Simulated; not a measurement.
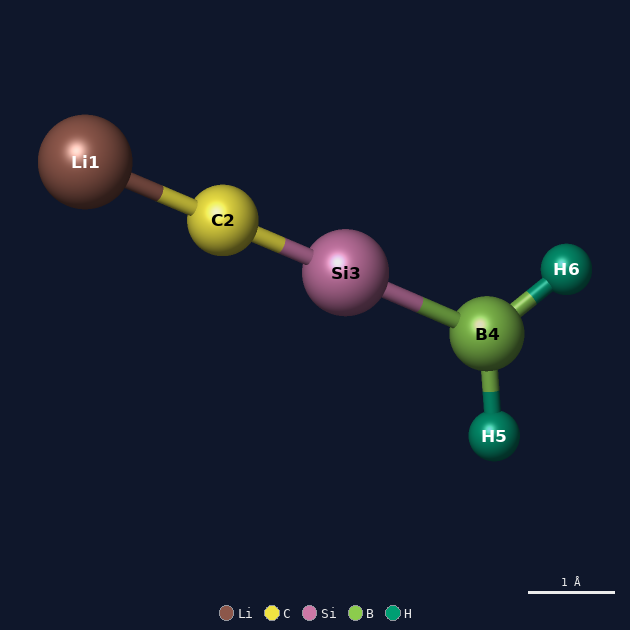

The geometry was computed by an optimisation with PBE-D4/def2-SVP. No frequency run is at hand to confirm it as a minimum.

List the bonds and their lengths.

```tsv
bond	length (Å)
Li1–C2	1.887
C2–Si3	1.682
Si3–B4	1.942
B4–H5	1.215
B4–H6	1.215
```

The calculation behind this (6 atoms in its input) took 20 s (wall time) on 2 threads of Arm Neoverse V1. The host was shared, so the time is rough. The program was a development build.
